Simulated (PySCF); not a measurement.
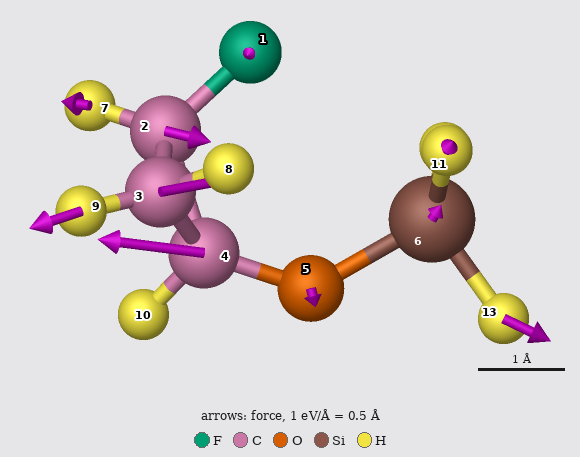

Starting geometry of C3H7FOSi with the computed forces as purple arrows. The picture is a ball-and-stick view, seen at a tilt.

The start comes from GFN2-xTB. Its atoms were then displaced at random by about 0.01 Å.

Method: PySCF, PBE0-D3(BJ)/def2-SVP geometry optimisation, gas phase. 

**Is this structure relaxed? If not, where do the atoms go?**

It isn't relaxed: the largest force vector, on a C atom, is 2.59 eV/Å. The final displacements have little in common with the starting forces (cosine between the two patterns 0.00). An H atom moves most after the best rigid fit: 0.70 Å. By element the largest moves are H 0.70 Å, O 0.62 Å, F 0.50 Å, C 0.27 Å, Si 0.12 Å. Among the contacts that change: H–Si 1.438 → 1.491 Å, C–O 1.331 → 1.375 Å, O–Si 1.638 → 1.678 Å, H–Si 1.457 → 1.494 Å. Bond angles that change, for instance: O–Si–H 96.0° → 105.9°, C–C–O 125.3° → 119.1°, C–C–O 122.8° → 117.7°. Among other motions, torsion angles change about C–O by about 60°, O–Si by about 45°. After 16 geometry steps the energy has fallen by 5.96 kcal/mol. Cost: 92 s on 1 thread of Arm Neoverse V1, on a shared host.
